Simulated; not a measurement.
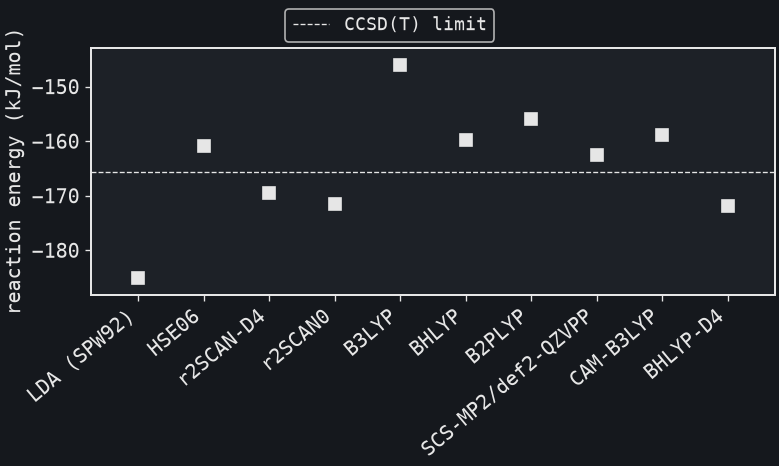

Electronic reaction energy of NH₃ (N) + AlCl₃ ([Cl][Al]([Cl])[Cl]) → AlNH₃Cl₃ ([NH3+][Al-]([Cl])([Cl])[Cl]) (SMILES in brackets) at several levels (functionals in def2-TZVPP unless a basis is named), isolated molecules at PBE0-D4 triple-zeta geometries, minima by their frequencies, no zero-point or thermal terms. The line is frozen-core CCSD(T) at the basis limit (MP2 extrapolated from triple and quadruple zeta, plus CCSD(T) less MP2 in a smaller set). B2PLYP holds a correlation term that converges slowly with the basis, so part of the distance to the limit is basis error. No dispersion term is added to HSE06, r2SCAN0, B3LYP, BHLYP, B2PLYP and CAM-B3LYP. The distance of SCS-MP2/def2-QZVPP to the limit includes basis error.

What range do the values span, the line included?

From −185.1 kJ/mol (LDA (SPW92)) to −146.0 kJ/mol (B3LYP).

Give the values.

| level | kJ/mol | less CCSD(T) limit |
| --- | --- | --- |
| LDA (SPW92) | −185.1 | −19.5 |
| HSE06 | −160.8 | 4.7 |
| r2SCAN-D4 | −169.5 | −3.9 |
| r2SCAN0 | −171.5 | −6.0 |
| B3LYP | −146.0 | 19.6 |
| BHLYP | −159.8 | 5.8 |
| B2PLYP | −156.0 | 9.6 |
| SCS-MP2/def2-QZVPP | −162.6 | 3.0 |
| CAM-B3LYP | −158.9 | 6.7 |
| BHLYP-D4 | −171.9 | −6.3 |
| CCSD(T) limit | −165.6 | 0.0 |
